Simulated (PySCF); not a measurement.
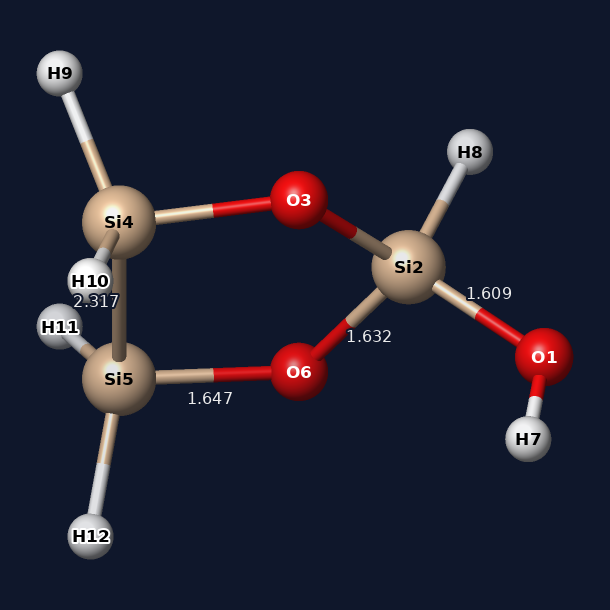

Bond lengths are marked in Å; every bond is drawn as one stick. The geometry was computed by an optimisation with GFN2-xTB. No frequency run is at hand to confirm it as a minimum.

**Which of the marked bonds are single, double, triple or aromatic?**

O1–Si2 single; Si2–O6 single; Si4–Si5 single; Si5–O6 single.

**Give the structure as SMILES.**

O[SiH]1O[SiH2][SiH2]O1

Time and hardware: the TDDFT CAM-B3LYP/def2-SVPD run behind this (12 atoms in its input) took 60 s on one thread of Arm Neoverse N1, with a peak memory of 0.84 GiB. The host was shared, so the time is rough.
